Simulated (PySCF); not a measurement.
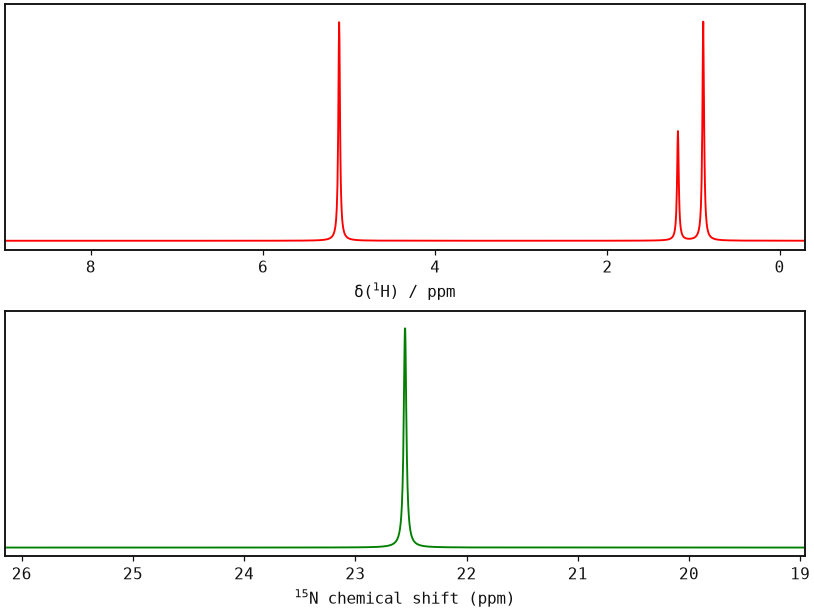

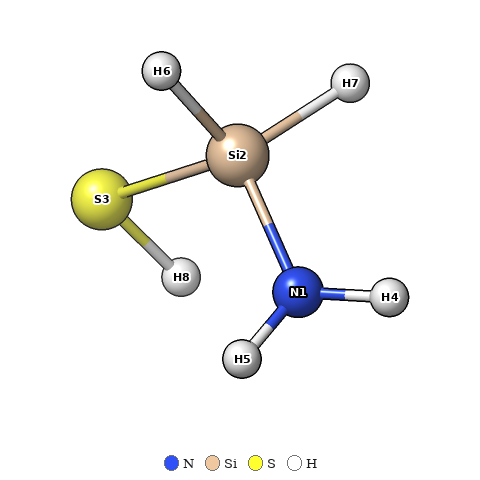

Spectrum and numbered structure of SiNH₅S, SMILES N[SiH2]S. GIAO shifts, PBE0/pcSseg-1 (IEF-PCM chloroform), PySCF 2.14.0, at a PBE0-D3(BJ)/def2-SVP geometry (no frequency check), against TMS for ¹H and NH₃ for ¹⁵N computed at the same level (¹⁵N: a single molecule, while the usual scales start at liquid NH₃ or nitromethane; multiply bonded nitrogen can come out tens of ppm too deshielded). fully decoupled, line heights follow the number of nuclei, widths are arbitrary (no quadrupolar broadening); values of one conformer, averaged over nuclei that symmetry, rotation about single bonds or inversion at nitrogen exchange, these motions taken as fast. Protons on N, O or S are those of the isolated molecule, without hydrogen bonds to neighbours or exchange.

Question: Which atoms give which ¹H line?

Answer:
| δ (ppm) | nuclei | atoms |
| --- | --- | --- |
| 5.12 | 2 | H6, H7 |
| 1.18 | 1 | H8 |
| 0.89 | 2 | H4, H5 |

Question: Where does the ¹⁵N line lie?

Answer: At 22.6 ppm (N1).

Cost: the PBE0/pcSseg-1 NMR shielding run behind this (8 atoms in its input) took 9.8 s of wall time on one thread of Arm Neoverse N1, with a peak memory of 0.43 GiB. The host was shared with other jobs, which can slow a run.
